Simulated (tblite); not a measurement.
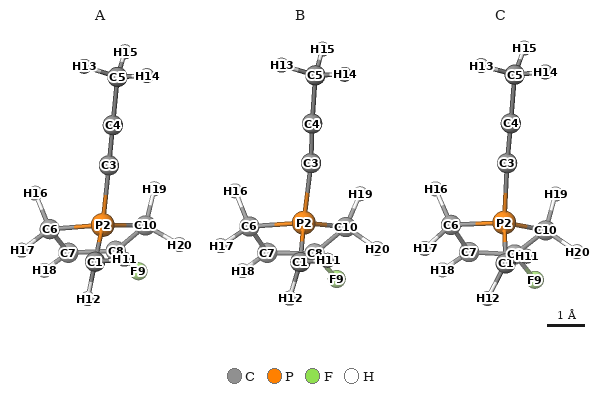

3 geometries from one relaxation of C8H10FP, in shuffled order. Style: ball-and-stick. Shown from a free direction.

Computed with GFN2-xTB geometry optimisation, gas phase (tblite). 

### Put them in the order of the run, from the start to the converged end.

C, B, A. They are steps 0, 10, 70, at +22.9 kcal/mol, +2.16 kcal/mol relative to the last. The atom that moves furthest after the best rigid fit is C1 (0.44 Å). Largest moves by element: C 0.44 Å, F 0.26 Å, H 0.26 Å, P 0.14 Å. Some distances before and after: P2–C10 1.808 → 1.917 Å, C1–P2 1.593 → 1.694 Å, P2–C6 1.792 → 1.847 Å, C7–H18 1.127 → 1.077 Å. Among the angles between lasting bonds that change: C1–P2–C10 115.8° → 133.7°, P2–C1–H12 123.1° → 111.7°, C3–P2–C10 111.8° → 100.8°. After 70 geometry steps the energy has fallen by 22.9 kcal/mol.
